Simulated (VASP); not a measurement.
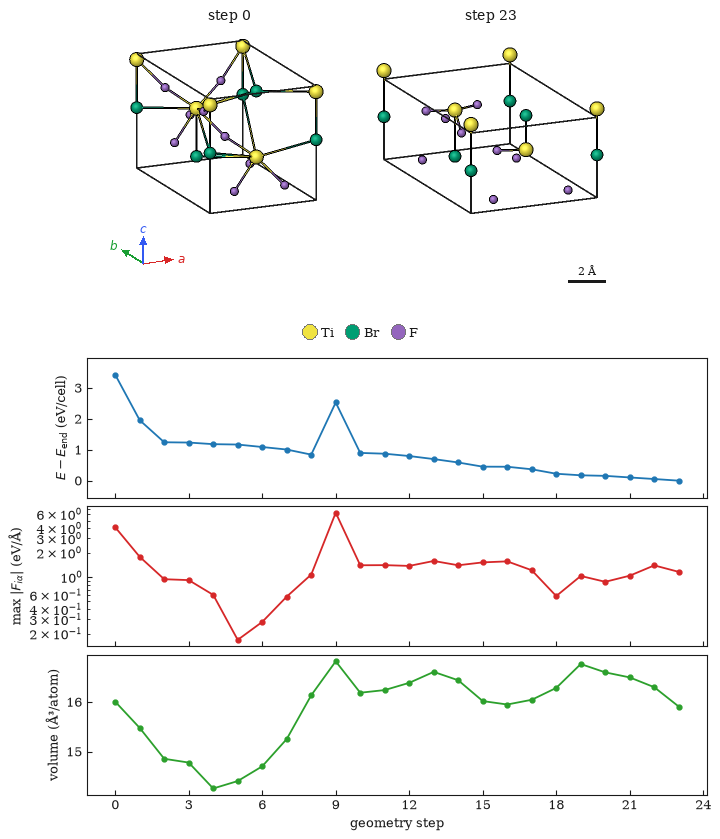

First and last geometry of a relaxation of a crystal of TiBrF₃ (a generated structure, set up in R3m), with the history of the run. The picture is a ball-and-stick view of the conventional cell (3 times the calculation's cell), seen from a free direction. Lengths and directions refer to the drawn axes.

The run lets cell and atoms move.

Theory: Kohn-Sham DFT of a periodic cell, PBE, VASP PAW PBE potentials, recommended (VASP).

The input:
```
PREC = Normal ; ENCUT = 520
EDIFF = 1E-4 ; ISMEAR = 0
SIGMA = 0.15 ; LREAL = False
LASPH = True ; NELM = 60
ALGO = Fast ; ISIF = 3
LWAVE = False ; LCHARG = False
GGA = PE ; IBRION = 2
NSW = 24 ; EDIFFG = -0.08
```

Launched with:
```bash
cat potpaw_PBE.64/Ti_sv/POTCAR potpaw_PBE.64/Br/POTCAR potpaw_PBE.64/F/POTCAR > POTCAR
mpirun -np 1 vasp_std > vasp.out
```

### Read the history and describe the run.

The relaxation stopped without meeting its thresholds, so the last structure isn't shown to be converged. After 23 geometry steps the energy has fallen by 3.426 eV per cell of the calculation. Largest force component: 4.1 eV/Å at the start, 1.2 eV/Å at the end. Pressure: −2.30 GPa at the start and 10.15 GPa at the end. The Ti atom moves most relative to the cell: 0.84 Å along +c. Largest moves by element: Ti 0.84 Å, F 0.56 Å, Br 0.01 Å. The drawn cell changes as follows: a = b 6.013 → 7.142 Å (+18.8 %), c 7.667 → 5.401 Å (−29.6 %); the volume changes by −0.6 %. Among the contacts that change: Br–Ti 4.435 → 2.298 Å, F–Ti 2.260 → 3.295 Å, Br–Ti 3.537 → 4.325 Å, F–Ti 2.084 → 1.728 Å. New near contacts form, among them: Br–Ti (4.43 → 2.30 Å). Near contacts open, among them: F–Ti (2.26 → 3.30 Å). Among the angles between lasting bonds that change: Br–Ti–F 119.0° → 76.3°, F–Ti–F 98.5° → 114.6°. The space group stays R3m (No. 160). It ran on 1 thread of Intel(R) Xeon(R) 6975P-C (Granite Rapids) (shared host).

```
step  E − E(0), meV/atom  largest force component, eV/Å  pressure, GPa  volume, Å³/atom
   0                0.00                         4.1261          -2.30           16.006
   1             -294.21                         1.7795          -4.84           15.476
   2             -436.99                         0.9409          -2.61           14.855
   3             -438.75                         0.9173          -1.91           14.778
   4             -449.22                         0.6024           5.07           14.256
   5             -451.68                         0.1675           3.12           14.406
   6             -467.63                         0.2790           2.57           14.702
   7             -483.95                         0.5730           0.84           15.252
   8             -516.91                         1.0742          -2.33           16.134
   9             -179.61                         6.2427          -7.12           16.818
  10             -505.79                         1.3993          -4.68           16.186
  11             -510.98                         1.4045          -4.61           16.239
  12             -526.01                         1.3738          -4.89           16.385
  13             -545.67                         1.5813          -5.53           16.606
  14             -567.79                         1.3989          -3.55           16.437
  15             -594.80                         1.5190           2.77           16.018
  16             -595.24                         1.5633           3.64           15.948
  17             -611.68                         1.2146           3.15           16.043
  18             -640.54                         0.5823           1.43           16.283
  19             -650.60                         1.0320          -3.36           16.764
  20             -654.20                         0.8738          -1.71           16.596
  21             -664.52                         1.0401           0.76           16.494
  22             -674.66                         1.3943           5.05           16.297
  23             -685.26                         1.1595          10.15           15.907
```

The PBE cell relaxation behind this (5 atoms in its input) lasted 90 s of wall time on one MPI rank of Intel Xeon 6975P-C (Granite Rapids). The machine was shared with other jobs.
